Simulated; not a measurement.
# Geometry relaxation of AlHO$_{2}$

The run: geometry relaxation of AlHO$_{2}$. Method and program: r2SCAN/def2-SVP, RKS.

Figures and captions count atoms from 1; the log counts them from 0 in places.

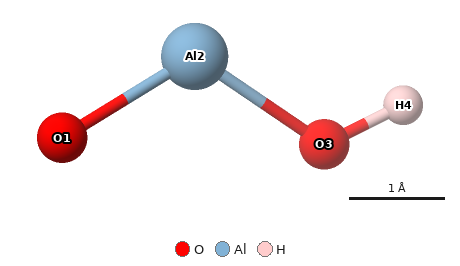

Figure 1. The starting structure (ball-and-stick view, seen at a tilt; atoms are numbered from 1 in the order of the input). Sticks mark near contacts.

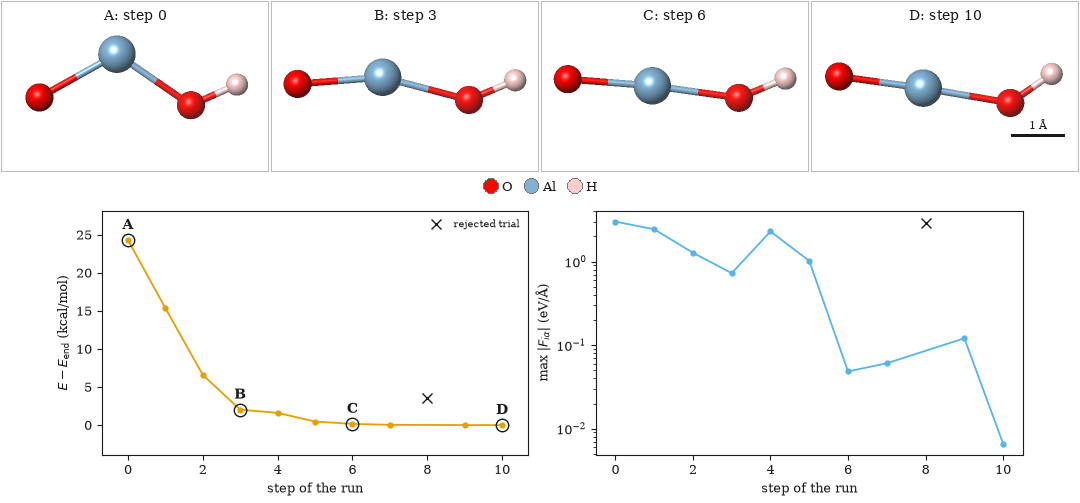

Figure 2. Frames of the relaxation (ball-and-stick view, seen at a tilt) above the curves, on which the letters mark them (the first geometry is step 0 here and step 1 in the log).

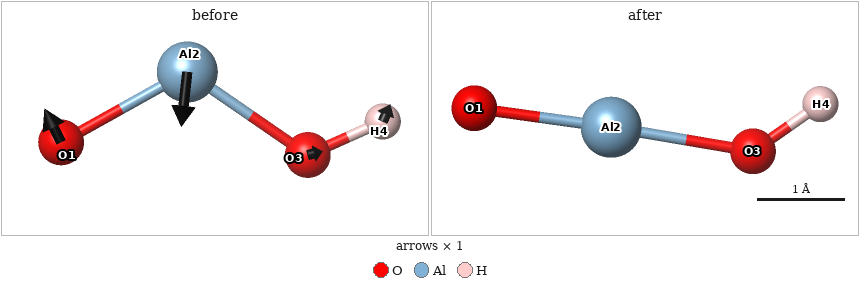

Figure 3. Before (left) and after (right) the relaxation, at one scale (ball-and-stick view, seen at a tilt). The black arrows give the displacements, at true length. After 10 geometry steps the energy has fallen by 24.3 kcal/mol. The largest force component goes from 3 to 0.0066 eV/Å. The line search rejected the trial step at point 8 (counted from 0) and went back. Al2 moves most after the best rigid fit: 0.65 Å. By element the largest moves are Al 0.65 Å, O 0.44 Å, H 0.22 Å. Distances before and after: O1–Al2 1.683 → 1.608 Å, Al2–O3 1.701 → 1.674 Å. Among the angles that change: O1–Al2–O3 116.5° → 178.3°, Al2–O3–H4 121.5° → 135.6°. (Atoms are counted from 1 in the order of the input.)

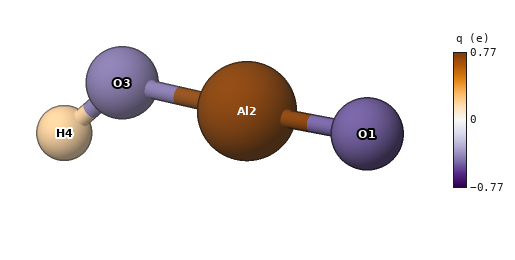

Figure 4. Mulliken charges, as the colour of each atom (ball-and-stick view, seen at an oblique angle; atoms are numbered from 1 in the order of the input). By element: O −0.49 to −0.46, Al +0.74 and H +0.22 e.

The input that produced these results follows, with the program's output.

**The input**
```yaml
crystal:
  periodic: [false, false, false]
  atoms:
    - {symbol: O, position_ang: [-0.035800, 0.282500, 0.144300]}
    - {symbol: Al, position_ang: [-0.062600, -1.399600, 0.093000]}
    - {symbol: O, position_ang: [-0.601900, -2.191900, 1.497900]}
    - {symbol: H, position_ang: [-0.646300, -3.146000, 1.548200]}
basis:
  gaussian: {orbitals: def2-SVP}
hamiltonian: {xc: {name: r2SCAN}}
relax: {}
```

Command:
```bash
dft run input.yaml --threads 1 --pin off --max-ram 3480MiB --events-out events.jsonl --progress --plain --runs-dir runs
```

**What the program printed**
```
The last accepted step is kept in runs//last_step.txt (removed where the run ends without a failure and the disk answers)
Functional definition: r2SCAN
  name "r2SCAN"
  parameter k0 = 0.174
  parameter k1 = 0.065
  parameter a1 = 4.9479
  exchange = r2scan_x(k0 = k0, k1 = k1, a1 = a1)
  correlation = r2scan_c
537 factors; their error is unknown
mean field evaluation 1: about -10681.5310 eV, gradient 8.9e1 eV
mean field evaluation 2: about -10486.5387 eV, gradient 2.0e2 eV
mean field evaluation 4: about -10696.4161 eV, gradient 2.3e1 eV
mean field evaluation 8: about -10698.7123 eV, gradient 1.8e0 eV
mean field evaluation 16: about -10698.6957 eV, gradient 3.9e-4 eV
mean field -10698.69567734 eV, -393.1698143058 hartree, gradient 1.5e-5 eV, S^2 0.000000; 2 other end points of the search recorded, 0 dependent functions left out
the calculation of the forces begins
reference -10698.69568666 eV, -393.1698146484 hartree; 15, 15 occupied and 36, 36 virtual orbitals, 537 factors
relax step   1: F+E_penalty+E_count = -10698.69567734 eV  Δ(F+E_penalty+E_count) = +0.000e0 eV  max|allowed force component| = 3.014e0 eV/Å  Δτ_max = 0.0000 Å  (63 SCF iters, accepted)
these checks for a lower state are left out or cut short: starts, cluster_reference, orbital_swaps, neighbouring_geometries, increment
537 factors; their error is unknown
mean field evaluation 32: about -10699.0829 eV, gradient 5.4e-2 eV
mean field -10699.08287585 eV, -393.1840435886 hartree, gradient 1.4e-5 eV, S^2 0.000000; 0 other end points of the search recorded, 0 dependent functions left out
the calculation of the forces begins
reference -10699.08288527 eV, -393.1840439349 hartree; 15, 15 occupied and 36, 36 virtual orbitals, 537 factors
relax step   2: F+E_penalty+E_count = -10699.08287585 eV  Δ(F+E_penalty+E_count) = -3.872e-1 eV  max|allowed force component| = 2.440e0 eV/Å  Δτ_max = 0.1312 Å  (34 SCF iters, accepted)
these checks for a lower state are left out or cut short: starts, cluster_reference, orbital_swaps, neighbouring_geometries, increment
537 factors; their error is unknown
mean field -10699.46340347 eV, -393.1980277208 hartree, gradient 1.2e-5 eV, S^2 0.000000; 0 other end points of the search recorded, 0 dependent functions left out
the calculation of the forces begins
reference -10699.46341289 eV, -393.1980280669 hartree; 15, 15 occupied and 36, 36 virtual orbitals, 537 factors
relax step   3: F+E_penalty+E_count = -10699.46340347 eV  Δ(F+E_penalty+E_count) = -3.805e-1 eV  max|allowed force component| = 1.277e0 eV/Å  Δτ_max = 0.2000 Å  (33 SCF iters, accepted)
these checks for a lower state are left out or cut short: starts, cluster_reference, orbital_swaps, neighbouring_geometries, increment
537 factors; their error is unknown
mean field -10699.66118195 eV, -393.2052959457 hartree, gradient 1.0e-5 eV, S^2 0.000000; 0 other end points of the search recorded, 0 dependent functions left out
the calculation of the forces begins
reference -10699.66119143 eV, -393.2052962943 hartree; 15, 15 occupied and 36, 36 virtual orbitals, 537 factors
relax step   4: F+E_penalty+E_count = -10699.66118195 eV  Δ(F+E_penalty+E_count) = -1.978e-1 eV  max|allowed force component| = 7.275e-1 eV/Å  Δτ_max = 0.1223 Å  (32 SCF iters, accepted)
these checks for a lower state are left out or cut short: starts, cluster_reference, orbital_swaps, neighbouring_geometries, increment
537 factors; their error is unknown
mean field -10699.67939743 eV, -393.2059653524 hartree, gradient 1.1e-5 eV, S^2 0.000000; 0 other end points of the search recorded, 0 dependent functions left out
the calculation of the forces begins
reference -10699.67940684 eV, -393.2059656982 hartree; 15, 15 occupied and 36, 36 virtual orbitals, 537 factors
relax step   5: F+E_penalty+E_count = -10699.67939743 eV  Δ(F+E_penalty+E_count) = -1.822e-2 eV  max|allowed force component| = 2.298e0 eV/Å  Δτ_max = 0.1159 Å  (32 SCF iters, accepted)
these checks for a lower state are left out or cut short: starts, cluster_reference, orbital_swaps, neighbouring_geometries, increment
537 factors; their error is unknown
mean field evaluation 64: about -10699.7287 eV, gradient 7.5e-4 eV
mean field -10699.72865876 eV, -393.2077756728 hartree, gradient 4.5e-6 eV, S^2 0.000000; 0 other end points of the search recorded, 0 dependent functions left out
the calculation of the forces begins
reference -10699.72866806 eV, -393.2077760145 hartree; 15, 15 occupied and 36, 36 virtual orbitals, 537 factors
relax step   6: F+E_penalty+E_count = -10699.72865876 eV  Δ(F+E_penalty+E_count) = -4.926e-2 eV  max|allowed force component| = 1.020e0 eV/Å  Δτ_max = 0.0760 Å  (28 SCF iters, accepted)
these checks for a lower state are left out or cut short: starts, cluster_reference, orbital_swaps, neighbouring_geometries, increment
537 factors; their error is unknown
mean field -10699.74226181 eV, -393.2082755757 hartree, gradient 1.2e-5 eV, S^2 0.000000; 0 other end points of the search recorded, 0 dependent functions left out
the calculation of the forces begins
reference -10699.74227114 eV, -393.2082759185 hartree; 15, 15 occupied and 36, 36 virtual orbitals, 537 factors
relax step   7: F+E_penalty+E_count = -10699.74226181 eV  Δ(F+E_penalty+E_count) = -1.360e-2 eV  max|allowed force component| = 4.846e-2 eV/Å  Δτ_max = 0.0496 Å  (27 SCF iters, accepted)
these checks for a lower state are left out or cut short: starts, cluster_reference, orbital_swaps, neighbouring_geometries, increment
537 factors; their error is unknown
mean field -10699.74746197 eV, -393.2084666781 hartree, gradient 1.4e-5 eV, S^2 0.000000; 0 other end points of the search recorded, 0 dependent functions left out
the calculation of the forces begins
reference -10699.74747126 eV, -393.2084670194 hartree; 15, 15 occupied and 36, 36 virtual orbitals, 537 factors
relax step   8: F+E_penalty+E_count = -10699.74746197 eV  Δ(F+E_penalty+E_count) = -5.200e-3 eV  max|allowed force component| = 6.066e-2 eV/Å  Δτ_max = 0.0649 Å  (27 SCF iters, accepted)
these checks for a lower state are left out or cut short: starts, cluster_reference, orbital_swaps, neighbouring_geometries, increment
537 factors; their error is unknown
mean field -10699.59392370 eV, -393.2028242509 hartree, gradient 1.2e-5 eV, S^2 0.000000; 0 other end points of the search recorded, 0 dependent functions left out
the calculation of the forces begins
reference -10699.59393305 eV, -393.2028245942 hartree; 15, 15 occupied and 36, 36 virtual orbitals, 537 factors
relax step   9: F+E_penalty+E_count = -10699.59392370 eV  Δ(F+E_penalty+E_count) = +1.535e-1 eV  max|allowed force component| = 2.877e0 eV/Å  Δτ_max = 0.1951 Å  (31 SCF iters, rejected (line search))
these checks for a lower state are left out or cut short: starts, cluster_reference, orbital_swaps, neighbouring_geometries, increment
537 factors; their error is unknown
mean field evaluation 96: about -10699.7490 eV, gradient 1.6e-5 eV
mean field -10699.74896341 eV, -393.2085218551 hartree, gradient 1.6e-5 eV, S^2 0.000000; 0 other end points of the search recorded, 0 dependent functions left out
the calculation of the forces begins
reference -10699.74897270 eV, -393.2085221962 hartree; 15, 15 occupied and 36, 36 virtual orbitals, 537 factors
relax step  10: F+E_penalty+E_count = -10699.74896341 eV  Δ(F+E_penalty+E_count) = -1.501e-3 eV  max|allowed force component| = 1.208e-1 eV/Å  Δτ_max = 0.0399 Å  (27 SCF iters, accepted)
these checks for a lower state are left out or cut short: starts, cluster_reference, orbital_swaps, neighbouring_geometries, increment
537 factors; their error is unknown
mean field -10699.74917933 eV, -393.2085297899 hartree, gradient 1.2e-5 eV, S^2 0.000000; 0 other end points of the search recorded, 0 dependent functions left out
the calculation of the forces begins
reference -10699.74918861 eV, -393.2085301308 hartree; 15, 15 occupied and 36, 36 virtual orbitals, 537 factors
relax step  11: F+E_penalty+E_count = -10699.74917933 eV  Δ(F+E_penalty+E_count) = -2.159e-4 eV  max|allowed force component| = 6.620e-3 eV/Å  Δτ_max = 0.0089 Å  (28 SCF iters, accepted)
537 factors; their error is unknown
mean field -10699.74917933 eV, -393.2085297899 hartree, gradient 1.2e-5 eV, S^2 0.000000; 1 other end points of the search recorded, 0 dependent functions left out
the calculation of the forces begins
reference -10699.74918861 eV, -393.2085301308 hartree; 15, 15 occupied and 36, 36 virtual orbitals, 537 factors
Total energy: -10699.74918861 eV, -393.2085301308 hartree
Atom 0 at     0.114399     0.273710    -0.263888 Å, force    -0.000948    -0.003952     0.002281 eV/Å
Atom 1 at    -0.239106    -1.036544     0.598688 Å, force     0.001567     0.006551    -0.003770 eV/Å
Atom 2 at    -0.620680    -2.370824     1.535634 Å, force    -0.000744     0.004022     0.002314 eV/Å
Atom 3 at    -0.601213    -3.321343     1.412967 Å, force     0.000125    -0.006620    -0.000825 eV/Å
Dipole moment:    -0.155211    -0.943935     0.351627 e Å
```

**Trajectory as extended XYZ (Å, eV, eV/Å), 11 frames, from step=1 to step=11**
```
4
Properties=species:S:1:pos:R:3:forces:R:3 step=1 energy=-10698.69568
O    -0.0358    0.2825    0.1443    0.3702  -1.6215  -1.1241
Al   -0.0626   -1.3996    0.0930   -0.3992   3.0140   1.3053
O    -0.6019   -2.1919    1.4979    0.1642  -0.9108  -0.5127
H    -0.6463   -3.1460    1.5482   -0.1353  -0.4817   0.3315
4
Properties=species:S:1:pos:R:3:forces:R:3 step=2 energy=-10699.08288
O     0.0066    0.3382    0.0333    0.1737  -1.7961  -0.6036
Al   -0.0950   -1.3235    0.1866   -0.3951   2.4400   1.2518
O    -0.6156   -2.2526    1.5306    0.2928  -0.6747  -0.8442
H    -0.6426   -3.2171    1.5329   -0.0714   0.0308   0.1960
4
Properties=species:S:1:pos:R:3:forces:R:3 step=3 energy=-10699.46340
O     0.0415    0.3095   -0.0635    0.3176   0.9209  -0.7939
Al   -0.1503   -1.2141    0.3447    0.0716   0.8246  -0.1336
O    -0.5956   -2.3015    1.4727   -0.3170  -1.2768   0.7659
H    -0.6423   -3.2489    1.5296   -0.0723  -0.4686   0.1617
4
Properties=species:S:1:pos:R:3:forces:R:3 step=4 energy=-10699.66118
O     0.0791    0.3649   -0.1615    0.0374  -0.4352  -0.1337
Al   -0.1761   -1.1224    0.4214   -0.2656   0.0919   0.7275
O    -0.5999   -2.3737    1.4790    0.2107   0.5475  -0.5315
H    -0.6498   -3.3238    1.5445    0.0175  -0.2042  -0.0624
4
Properties=species:S:1:pos:R:3:forces:R:3 step=5 energy=-10699.67940
O     0.0961    0.3496   -0.2086    0.0691   0.1216  -0.1786
Al   -0.2064   -1.0526    0.5088   -0.0567   0.0201   0.1553
O    -0.5772   -2.3839    1.4166   -0.2166  -2.2977   0.4185
H    -0.6591   -3.3680    1.5665    0.2041   2.1561  -0.3952
4
Properties=species:S:1:pos:R:3:forces:R:3 step=6 energy=-10699.72866
O     0.1097    0.3349   -0.2466   -0.1172  -0.4032   0.2884
Al   -0.2294   -1.0200    0.5735    0.0375  -0.0250  -0.1036
O    -0.5743   -2.4207    1.4062    0.1147   1.0198  -0.2362
H    -0.6526   -3.3492    1.5503   -0.0350  -0.5916   0.0513
4
Properties=species:S:1:pos:R:3:forces:R:3 step=7 energy=-10699.74226
O     0.1043    0.3205   -0.2330    0.0174   0.0193  -0.0459
Al   -0.2229   -1.0414    0.5545   -0.0103   0.0226   0.0297
O    -0.5876   -2.3920    1.4444   -0.0186  -0.0256   0.0485
H    -0.6403   -3.3421    1.5175    0.0115  -0.0163  -0.0323
4
Properties=species:S:1:pos:R:3:forces:R:3 step=8 energy=-10699.74746
O     0.1105    0.2930   -0.2520    0.0133   0.0402  -0.0331
Al   -0.2329   -1.0367    0.5819    0.0019   0.0050  -0.0049
O    -0.6064   -2.3781    1.4962   -0.0223   0.0008   0.0607
H    -0.6179   -3.3332    1.4572    0.0071  -0.0461  -0.0227
4
Properties=species:S:1:pos:R:3:forces:R:3 step=9 energy=-10699.59392 accepted=F
O     0.1258    0.2153   -0.2992   -0.0638  -0.2210   0.1567
Al   -0.2570   -1.0359    0.6473    0.0495   0.2896  -0.1130
O    -0.6648   -2.3361    1.6578    0.3907  -2.8767  -1.2711
H    -0.5506   -3.2983    1.2775   -0.3764   2.8082   1.2274
4
Properties=species:S:1:pos:R:3:forces:R:3 step=10 energy=-10699.74896
O     0.1138    0.2777   -0.2621    0.0128   0.0457  -0.0315
Al   -0.2376   -1.0352    0.5946   -0.0319  -0.1208   0.0776
O    -0.6187   -2.3728    1.5301    0.0147   0.0875  -0.0335
H    -0.6042   -3.3246    1.4207    0.0043  -0.0125  -0.0126
4
Properties=species:S:1:pos:R:3:forces:R:3 step=11 energy=-10699.74918
O     0.1144    0.2737   -0.2639   -0.0009  -0.0040   0.0023
Al   -0.2391   -1.0365    0.5987    0.0016   0.0066  -0.0038
O    -0.6207   -2.3708    1.5356   -0.0007   0.0040   0.0023
H    -0.6012   -3.3213    1.4130    0.0001  -0.0066  -0.0008
```

**Results in brief**

```json
{"quantity": "outcome", "value": "converged"}
{"quantity": "total energy", "value": "−393.208530 hartree"}
{"quantity": "basis functions", "value": "51"}
{"quantity": "largest force", "value": "0.008 eV/Å"}
{"quantity": "SCF solution under orbital rotations", "value": "stable"}
{"quantity": "dipole moment", "value": "4.90 D"}
{"quantity": "hardware", "value": "1 thread of Arm Neoverse V1, 24 GiB of memory available, shared host"}
{"quantity": "wall time", "value": "22 s"}
{"quantity": "peak memory", "value": "0.12 GiB"}
```
